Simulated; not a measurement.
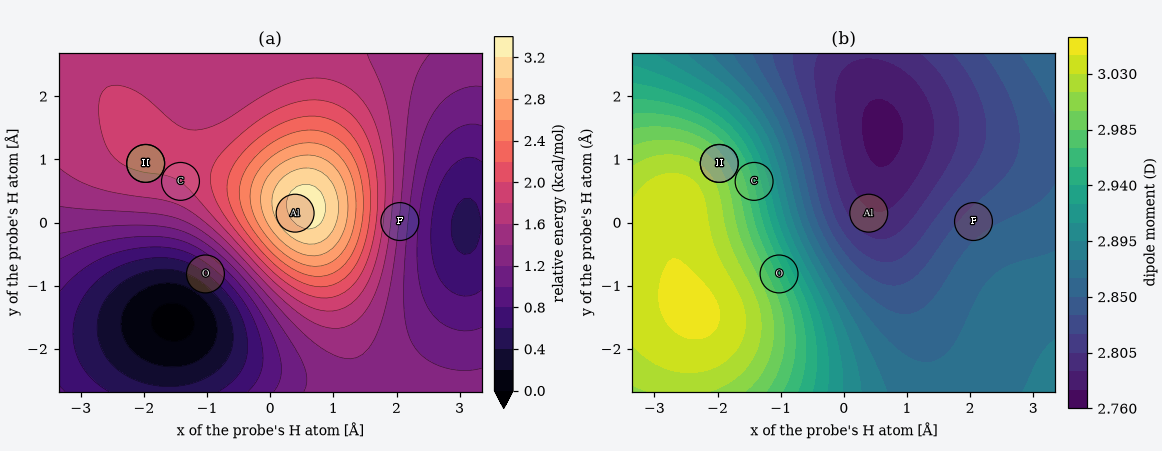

CH₂AlFO (SMILES [F][Al]1[CH2][O]1) with the probe H2O. The probe is moved over a plane parallel to the molecule's main plane, 3.01 Å above it. First axis: x of the probe's H atom. Second axis: y of the probe's H atom. Nothing is relaxed (molecule and probe rigid, the probe upright with H nearest the plane). The grid has 11 × 9 points. Points are written as (first, second). All energies are given in kcal/mol relative to the lowest grid point. Computed with RKS B3LYP-D4/def2-SVPD.

Panel (a) is the energy and panel (b) the computed dipole moment on the same grid.

Drawn: filled contours, labelled circles for the molecule's atoms, projected on the plane. Between grid points the surface is interpolated.

**How does the dipole moment vary over the map, and what is it at the lowest grid point?**

Leaving out the highest fifth of the energies, it runs from 2.79 D at (1.34 Å, 2.01 Å) to 3.05 D at (−2.68 Å, −1.34 Å). At the lowest grid point, (−1.34 Å, −1.34 Å), it is 3.01 D.

Cost: the run behind this (9 atoms in its input) needed 11 min (wall time) on one thread of Arm Neoverse V2. Command: `dft run input.yaml --threads 1 --pin off --max-ram 2560MiB --backend cpu --events-out ev --progress --plain --runs-dir out`. The host was shared with other jobs. The program was a development build.
